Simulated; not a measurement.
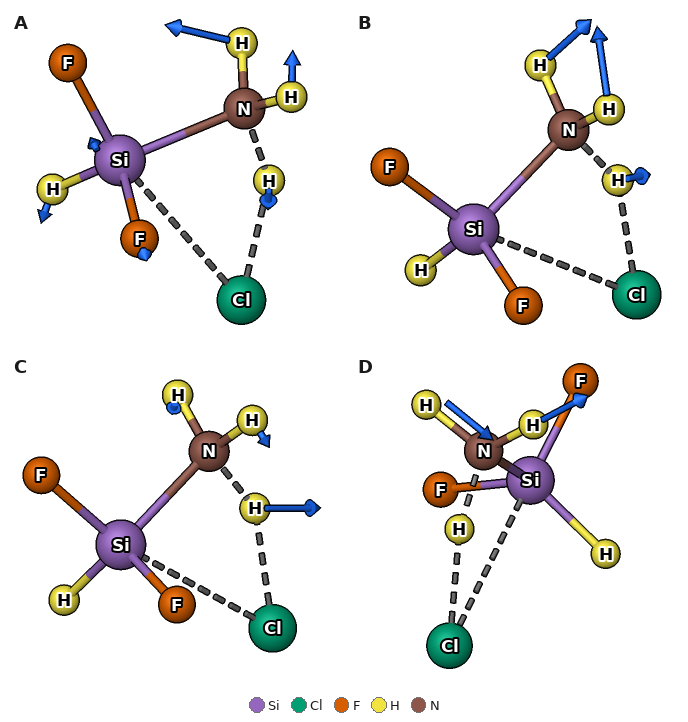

4 normal modes of one molecule or complex, as arrows. Broken sticks mark bonds that form or break. Harmonic vibrations computed with RKS PBE0-D4/def2-TZVP at a stationary point of the same level. It is a saddle point of order 1.

Match the panels to the wavenumbers 990 cm⁻¹, 1544 cm⁻¹, 1765 cm⁻¹, 3592 cm⁻¹.

A: 990 cm⁻¹
B: 1544 cm⁻¹
C: 1765 cm⁻¹
D: 3592 cm⁻¹

Run time: the PBE0-D4/def2-TZVP vibrational analysis behind this (9 atoms in its input) took 2.8 min (wall time) on 4 threads of Arm Neoverse N1. The host was shared, so the time is rough. The program was a development build.
